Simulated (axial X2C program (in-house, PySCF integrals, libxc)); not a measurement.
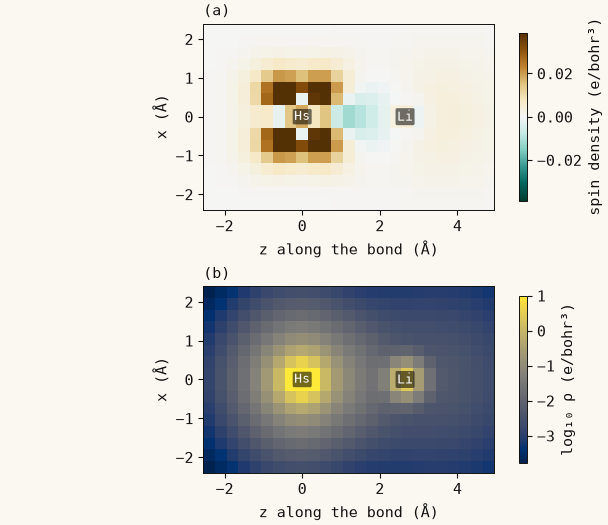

Figure 1. (a) spin density; (b) electron density on a logarithmic scale, in a plane that holds the axis, at 2.65 Å, on points 0.3 Å apart (one half computed, the other mirrored); the structure near the nuclei is finer than these points.

**Relativistic diatomic calculation, with input and output: HsLi⁻**

System: HsLi⁻, single determinant with Ω = 4.
Method: PBE0, two-component X2C with atomic mean-field Coulomb and Gaunt terms, Hs dyall-acv3z, Li dyall-av3z (cores contracted) (axial X2C program (in-house, PySCF integrals, libxc)).

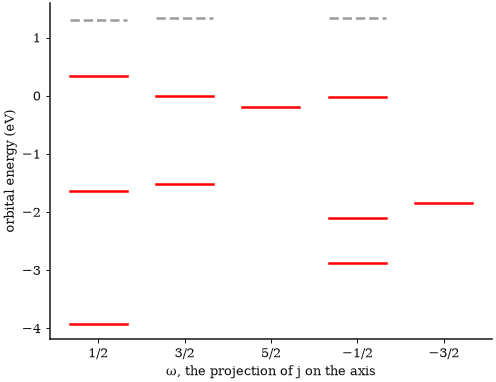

Figure 2. Orbital energies near the frontier at 2.65 Å, filled (solid) and empty (dashed). The highest filled spinor (1/2; 46 % Li s, 27 % Li p) lies at 0.35 eV, the lowest empty one (1/2; 80 % Li p, 16 % Li s) at 1.30 eV. A filled level above zero is held only by the finite basis .

Input and output of the run follow.

## Input
```
{"zs": [108, 3], "q": -1, "bas": ["dyall-acv3z", "dyall-av3z"], "levels": ["PBE0", "HF", "r2SCAN"], "cc": true, "r0": 2.67, "thr": -2.0, "nmax": 90, "npts": 10, "nst": 2, "ntry": 6}
```

The line is the task of a batch: nuclear charges, charge, bases, the levels to run, a first guess of the distance and further settings. This report covers PBE0 with spin-orbit coupling. The log is that of the reference distance 2.651 Å.

The run was one of a batch that the task file lists, launched with:
```bash
python <driver script> task.json out
```

## Output
```
two-component X2C + atomic mean field  PBE0
basis functions 281  fitting functions 1193  grid points 5083
iter        total energy     max residual
   1     -42782.540554505     2.02e+01
   2     -42783.907335500     1.54e-02
   3     -42783.144102095     1.26e-01
   4     -42783.912413143     1.22e-02
   5     -42783.920131734     4.38e-03
   6     -42783.921319075     3.93e-03
   7     -42783.921576085     7.28e-04
   8     -42783.921676304     2.94e-04
   9     -42783.921705201     1.81e-04
  10     -42783.921713723     7.68e-05
  11     -42783.921715560     4.60e-05
  12     -42783.921716521     3.01e-05
  13     -42783.921717269     1.90e-05
  14     -42783.921717516     1.37e-05
  15     -42783.921717593     9.61e-06
  16     -42783.921717623     3.08e-06
  17     -42783.921717626     1.17e-06
  18     -42783.921717627     3.11e-07
converged
one-electron -57726.79212425  Coulomb 15603.18239866  exact exchange -164.17772043  xc functional -506.23053975  nuclear repulsion 64.67499673  atomic mean-field constant -54.57872858
```

## What the run reported

| quantity | value |
| --- | --- |
| outcome | not converged in a step after the SCF shown |
| hardware | 1 CPU thread, shared host |
| wall time | 6.9 s |

## Diagnosis

The SCF whose log is shown converged, but a later step did not. The run therefore gave no full result.
